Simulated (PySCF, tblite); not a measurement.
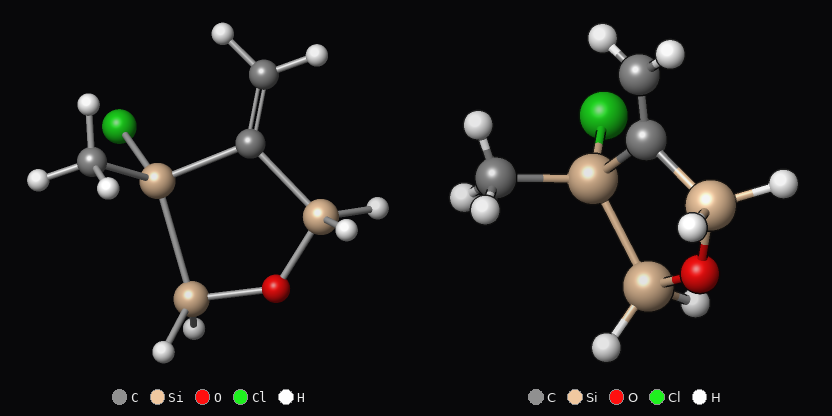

The same structure drawn twice, from different directions.

Computed geometry: GFN2-xTB optimisation. A GFN2-xTB frequency run at this geometry shows a minimum.

**Which formula does it have?**

C₃H₉ClOSi₃, 17 atoms: 3 carbon, 9 hydrogen, 1 chlorine, 1 oxygen and 3 silicon.

**How many bonds of each kind are drawn?**

5 C–H, 4 Si–H, 3 C–Si, 2 O–Si, 1 C–C, 1 Si–Si, 1 Cl–Si.

More results for the same structure follow; atom numbers are the same in all pictures, views and colours differ.

**Shape**

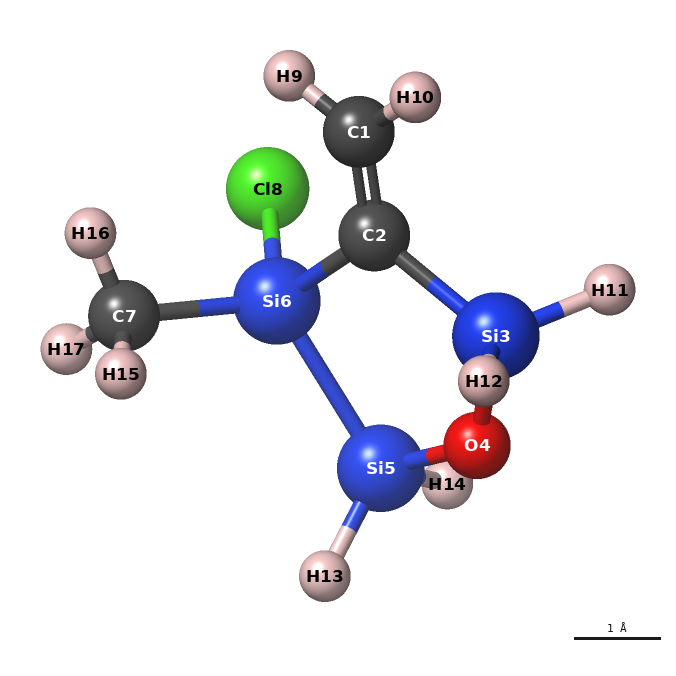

Numbered structure. A GFN2-xTB frequency run at this geometry shows a minimum.

List the bonds and their lengths. Leave out bonds to hydrogen.

```
   bond  length (Å)   order
  C1–C2       1.328  double
 C2–Si3       1.896  single
 C2–Si6       1.919  single
 Si3–O4       1.635  single
 O4–Si5       1.641  single
Si5–Si6       2.316  single
 Si6–C7       1.911  single
Si6–Cl8       2.050  single
```

**Ring current**

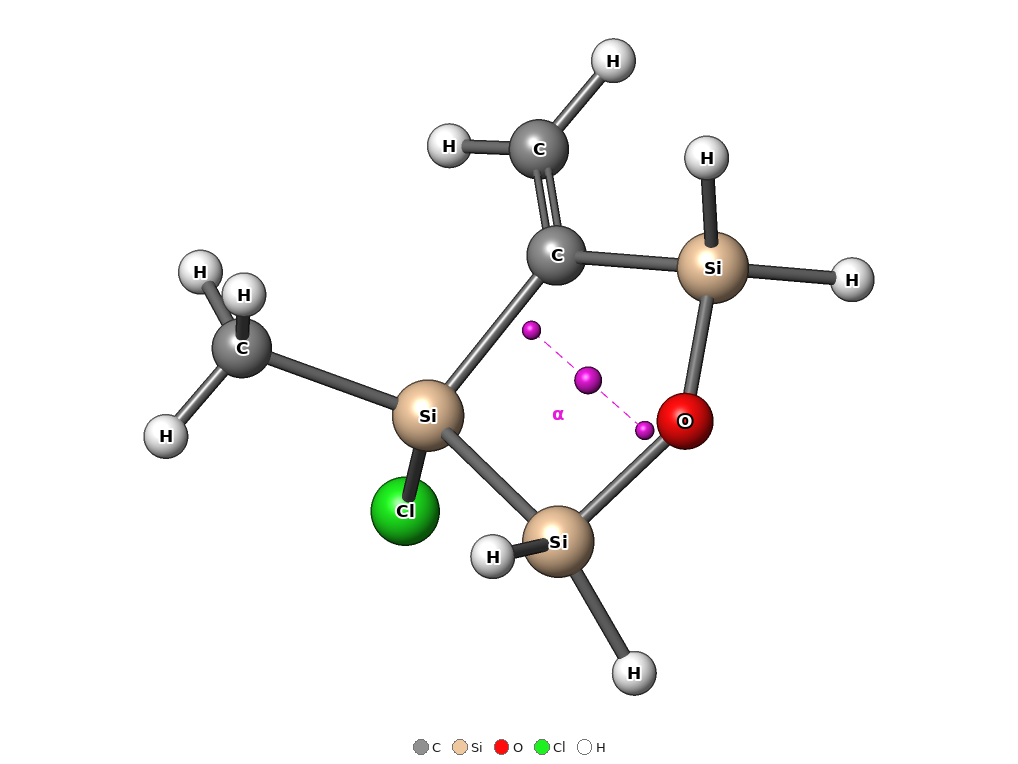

The small points mark where nucleus-independent chemical shifts (NICS) were computed: at the centre of each lettered ring and 1 Å above and below it. A GFN2-xTB frequency run at this geometry shows a minimum. Properties computed with GIAO PBE0/pcSseg-1 NMR shielding, non-relativistic, gas phase (PySCF 2.14.0).

Give NICS(0), NICS(1) and the out-of-plane component NICS(1)zz for each ring (means of the two sides).

```tsv
ring	members	NICS(0)	NICS(1)	NICS(1)zz
α	COSi3	−1.7	−1.5	0.5
```

Values in ppm.

**What do the values say about the ring currents?**

Ring α: weak, as in a non-aromatic ring. NICS is one index among several.

**Dipole moment**

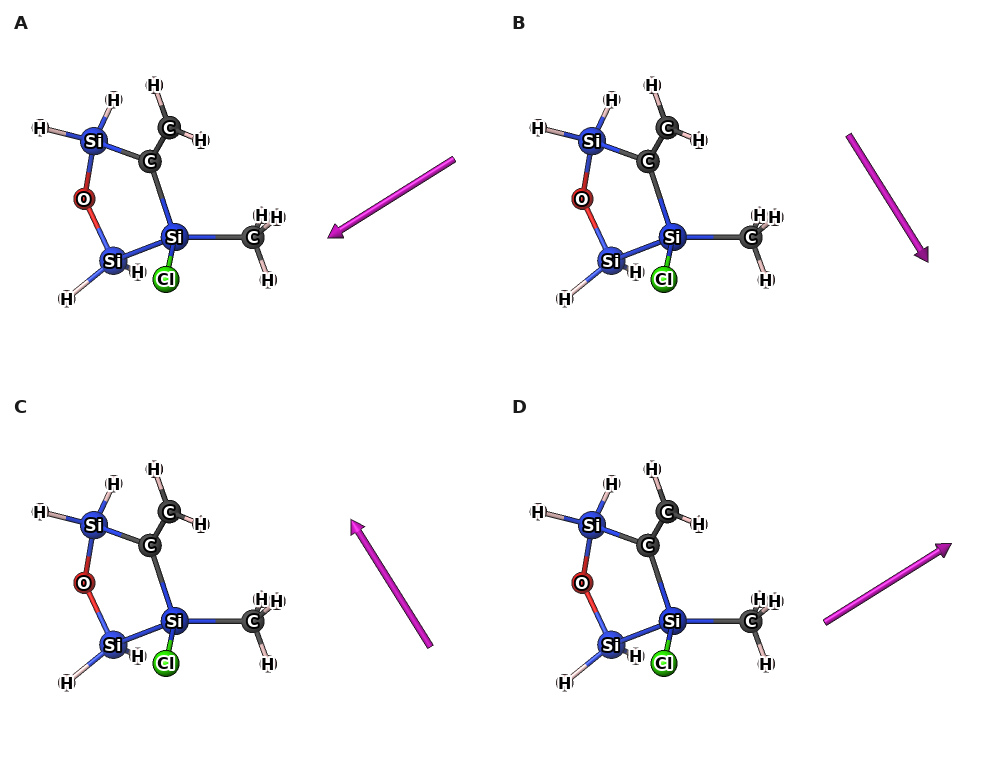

The same molecule four times, each with an arrow. A GFN2-xTB frequency run at this geometry shows a minimum. Properties computed with PBE0/pcSseg-1, gas phase (PySCF 2.14.0).

**Which arrow points along the dipole moment, from the negative to the positive end?**

D. The dipole moment is 1.81 D.

**Charges**

The questions are on Hirshfeld charges. A GFN2-xTB frequency run at this geometry shows a minimum. Method: PBE0/pcSseg-1, gas phase (PySCF 2.14.0).

Give the Hirshfeld charges atom by atom.

```csv
atom,value (e)
C1,−0.07
C2,−0.19
Si3,0.39
O4,−0.31
Si5,0.32
Si6,0.30
C7,−0.21
Cl8,−0.14
H9,0.05
H10,0.05
H11,−0.08
H12,−0.08
H13,−0.08
H14,−0.07
H15,0.05
H16,0.04
H17,0.04
```

The geometry is semi-empirical. Around Si such bond lengths and angles can be off by a tenth of an ångström or more and by several degrees, and values that hang on the shape move with them.

Wall-clock with 17 atoms in the input: PBE0/pcSseg-1 NMR shielding in PySCF, 42 s, on one thread of Arm Neoverse V2. Time covers all that its run computed. The hosts were shared with other jobs, which can slow a run.
